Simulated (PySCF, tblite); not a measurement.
# C₄H₄Se₂: dynamics, then NMR shifts on frames

How do NMR shifts of C₄H₄Se₂ (`C1=C[Se]C=C[Se]1`) change as the atoms move?

Programs: tblite 0.8.0 and PySCF 2.14.0, with density-fitted response routines of our own. Each step states its level of theory. These are calculated values for one molecule in the gas phase, unless marked as measured. Atoms count from 0, in the outputs and in this text.

## (1) The starting structure

10 atoms, charge 0, multiplicity 1; geometry from: GFN2-xTB.

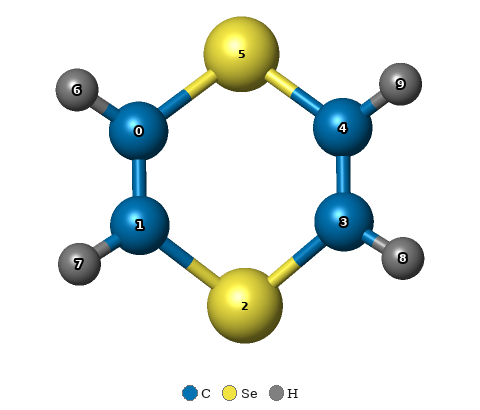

As it starts; carbon blue, selenium yellow, hydrogen grey, atoms numbered; sticks join atoms by distance.

## (2) Dynamics with GFN2-xTB

What the job is given:

```
{"job": {"kind": "md", "xc": "GFN2-xTB", "basis": "xTB", "temperature": 400, "steps": 2000, "every": 50, "frames": 5}, "charge": 0, "multiplicity": 1}
C     -1.179358     1.039406     0.105611
C     -1.562882    -0.223147     0.213020
Se    -0.499945    -1.744822    -0.210491
C      1.182472    -1.045156     0.342823
C      1.566131     0.217187     0.233077
Se     0.525409     1.631669    -0.501553
H     -1.825322     1.853977     0.403980
H     -2.536005    -0.487133     0.604304
H      1.813489    -1.788973     0.809785
H      2.524894     0.551645     0.605680
```

With the program's defaults for keys left out, this is: GFN2-xTB Langevin dynamics, gas phase.

Started as:

```console
> OMP_NUM_THREADS=1 python probes_run.py task.json out
```

The driver reads the jobs from task.json and runs them one after another.

Standard output:

```text
t/fs     T/K      E/eV
    0.0   339.0   -459.14916
   25.0   191.9   -458.95298
   50.0   275.3   -458.89084
   75.0   323.2   -458.90717
  100.0   321.8   -458.88427
  125.0   417.8   -458.92632
  150.0   298.1   -458.79849
  175.0   258.8   -458.71669
  200.0   348.4   -458.78603
  225.0   313.4   -458.87362
  250.0   346.7   -458.90397
  275.0   155.9   -458.61885
  300.0   299.0   -458.75951
  325.0   350.1   -458.81477
  350.0   402.2   -458.83390
  375.0   223.3   -458.72163
  400.0   242.9   -458.78978
  425.0   304.2   -458.73239
  450.0   257.8   -458.69924
  475.0   303.1   -458.73525
  500.0   240.8   -458.55838
  525.0   520.3   -458.57714
  550.0   351.8   -458.35416
  575.0   536.3   -458.77144
  600.0   453.7   -458.51603
  625.0   596.7   -458.59159
  650.0   466.8   -458.63963
  675.0   412.7   -458.51169
  700.0   495.0   -458.73048
  725.0   516.2   -458.72141
  750.0   539.0   -458.80252
  775.0   357.4   -458.55761
  800.0   373.9   -458.80752
  825.0   310.5   -458.70526
  850.0   447.2   -458.82440
  875.0   391.7   -458.77990
  900.0   331.7   -458.73690
  925.0   491.5   -458.79033
  950.0   293.2   -458.69018
  975.0   423.8   -458.74891
 1000.0   323.6   -458.67770
```

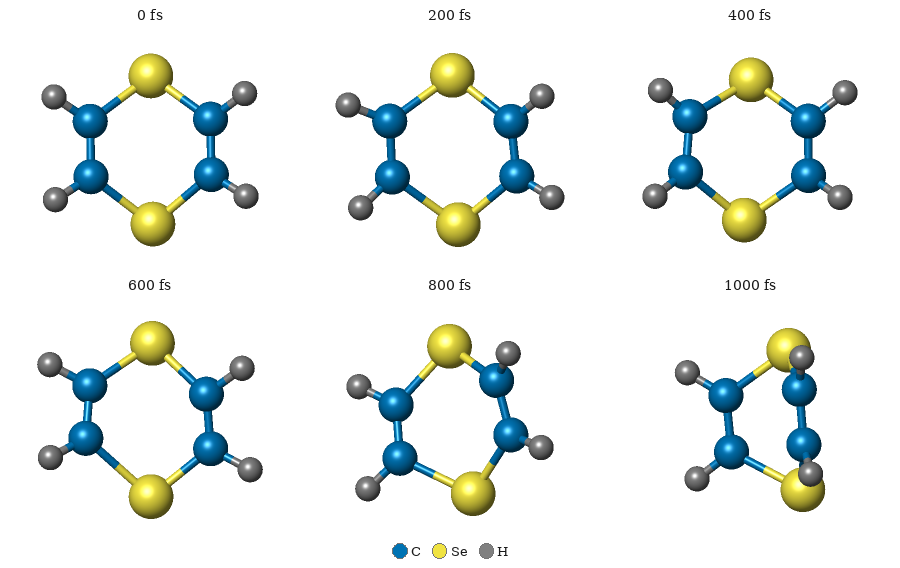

Frames of the run.

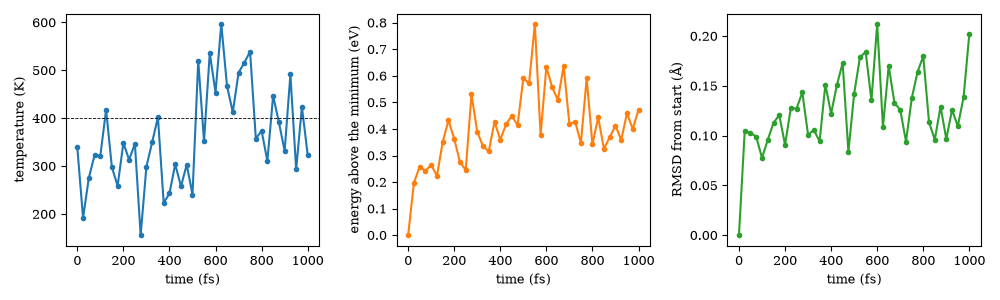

Temperature, potential energy and distance from the start.

Positions (Å) and forces (eV/Å) at 1000 fs:

```xyz
10

C    -1.701    1.385   -0.354    0.255   -1.761    0.005
C    -1.982    0.065   -0.460    1.063    0.969    0.689
Se   -0.636   -1.309    0.220   -1.107    1.776    0.150
C    -0.289   -0.298    1.881    0.071   -1.123    0.829
C     0.008    0.990    1.935    0.120   -0.043   -1.405
Se    0.051    1.957    0.209   -0.499   -0.087    0.496
H    -2.411    2.183   -0.524    0.054   -0.139   -0.184
H    -2.959   -0.294   -0.749    0.158   -0.192    0.062
H    -0.348   -1.018    2.758    0.093    1.133   -0.951
H     0.295    1.688    2.707   -0.208   -0.532    0.307
```

## (3) Nuclear shieldings: 250 fs, PBE0/pcSseg-1

What the job is given:

```
{"job": {"kind": "nmr", "xc": "PBE0", "basis": "pcSseg-1", "pop": false}, "charge": 0, "multiplicity": 1}
C     -1.455900     0.958100     0.283500
C     -1.745300    -0.326500     0.358200
Se    -0.730800    -1.826200    -0.089000
C      1.046400    -1.153300     0.302800
C      1.360200     0.152700     0.270700
Se     0.324800     1.685400    -0.147500
H     -2.077200     1.776500     0.605700
H     -2.730700    -0.644100     0.686200
H      1.703300    -2.034400     0.457600
H      2.305700     0.446600     0.760400
```

Method: GIAO PBE0/pcSseg-1 NMR shielding, non-relativistic, gas phase.

Standard output:

```text
coarse grid: 45272 points
cycle   1  E = -4956.5498894086  dE = -1.191e+00  |g| = 9.641e-01  |ddm| = 3.595e+00
cycle   2  E = -4956.5489704501  dE =  9.190e-04  |g| = 6.447e-01  |ddm| = 5.993e-01
cycle   3  E = -4956.5772425887  dE = -2.827e-02  |g| = 2.063e-01  |ddm| = 5.516e-01
cycle   4  E = -4956.5855500514  dE = -8.307e-03  |g| = 5.581e-02  |ddm| = 2.593e-01
cycle   5  E = -4956.5864150793  dE = -8.650e-04  |g| = 6.950e-03  |ddm| = 5.695e-02
cycle   6  E = -4956.5864224354  dE = -7.356e-06  |g| = 4.040e-03  |ddm| = 1.094e-02
cycle   7  E = -4956.5864267340  dE = -4.299e-06  |g| = 9.167e-04  |ddm| = 4.376e-03
final grid: 92472 points
cycle   8  E = -4956.5864252938  dE =  3.788e-07  |g| = 1.561e-03  |ddm| = 2.846e-03
cycle   9  E = -4956.5864235561  dE =  1.738e-06  |g| = 2.978e-03  |ddm| = 4.242e-03
cycle  10  E = -4956.5864259106  dE = -2.354e-06  |g| = 2.332e-04  |ddm| = 2.811e-03
cycle  11  E = -4956.5864259207  dE = -1.011e-08  |g| = 2.008e-05  |ddm| = 2.370e-04
cycle  12  E = -4956.5864259207  dE = -7.458e-11  |g| = 7.708e-06  |ddm| = 2.868e-05
converged SCF energy = -4956.5864259207

GIAO shielding tensors (ppm)
atom      isotropic    diamagn.    paramagn.     s11        s22        s33       span
  0 C       56.685     252.341    -195.655    -36.356     37.489    168.923    205.278
  1 C       61.284     252.050    -190.765    -42.516     62.461    163.908    206.424
  2 Se    1421.434    2996.623   -1575.188    632.913   1808.721   1822.669   1189.757
  3 C       48.446     253.156    -204.711    -49.460     35.083    159.714    209.175
  4 C       58.339     251.273    -192.934    -45.392     54.294    166.113    211.506
  5 Se    1385.586    2996.603   -1611.017    574.628   1750.604   1831.527   1256.898
  6 H       25.609      29.043      -3.434     19.609     26.166     31.052     11.443
  7 H       25.384      28.209      -2.825     20.527     26.091     29.533      9.006
  8 H       24.310      28.273      -3.963     19.032     24.918     28.981      9.950
  9 H       25.273      27.704      -2.431     20.011     25.757     30.052     10.041
```

Wall time 31 s (1 thread of Intel Xeon Platinum 8375C at 2.90GHz, shared host); peak memory 0.87 GiB.

The references, computed at this level on geometries of the same kind, shield at (ppm): 1H TMS 31.72, 13C TMS 186.9, 77Se Me2Se 1758. Their shielding less the atom's gives the shift. The references are single molecules in the gas phase. Each atom is listed at this fixed geometry, with no averaging over motion; a spectrum would average atoms that exchange fast.

```
atoms                                   environment  σ (ppm)  δ (ppm)
   C3                                     alkene CH     48.4    138.5
   C0                                     alkene CH     56.7    130.2
   C4                                     alkene CH     58.3    128.6
   C1                                     alkene CH     61.3    125.6
   H8                      hydrogen on an alkene CH    24.31     7.41
   H9                      hydrogen on an alkene CH    25.27     6.44
   H7                      hydrogen on an alkene CH    25.38     6.33
   H6                      hydrogen on an alkene CH    25.61     6.11
  Se5  selenium bonded to 2 C, in a 6-membered ring     1386      373
  Se2  selenium bonded to 2 C, in a 6-membered ring     1421      337
```

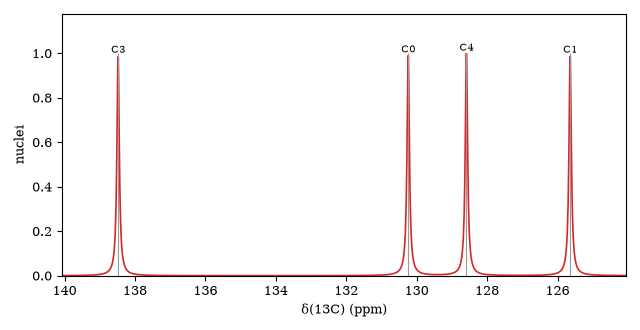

13C lines at the computed shifts, without couplings. Lines are broadened to a width of 0.08 ppm (Lorentzian).

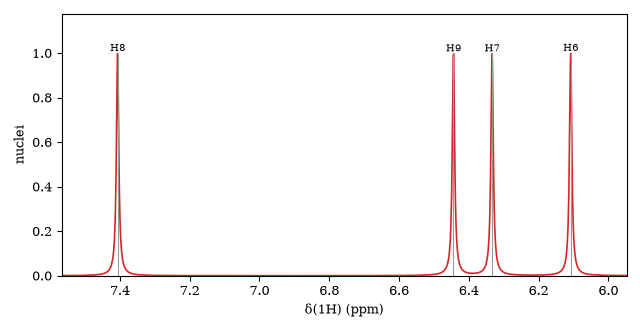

1H lines at the computed shifts, without couplings. Lines are broadened to a width of 0.01 ppm (Lorentzian).

Ring of atoms C0, C1, Se2, C3, C4, Se5: NICS(0) -2.4, NICS(1) -1.2, NICS(1)zz 6.8 ppm (means of both faces).

The fields below are evaluated on a grid from the run's orbitals.

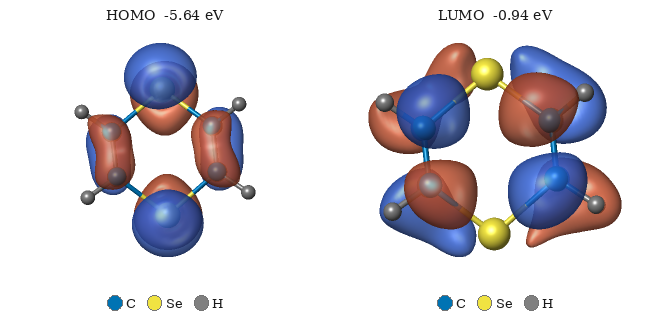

Frontier orbitals at PBE0/pcSseg-1; each surface holds 70 % of the orbital's density, blue and red mark the sign.

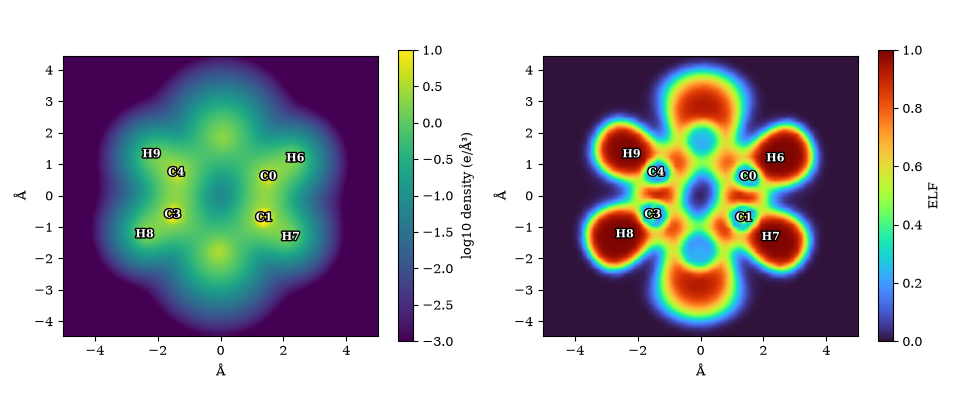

Density (left) and ELF (right) in a plane through or near 8 of the atoms.

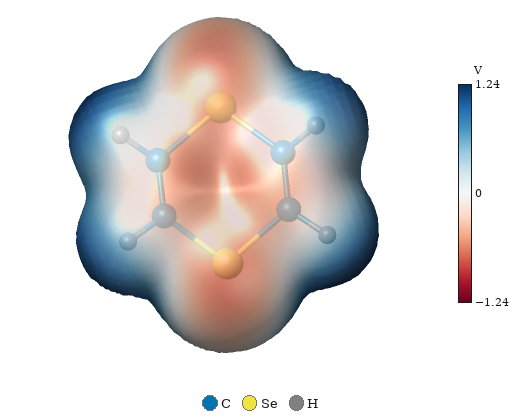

Electrostatic potential on the surface of density 0.002 e/bohr³; red is low, blue high. It runs from -0.87 V near Se5 to 1.24 V near H8.

(Continued in part 2 of 2.)
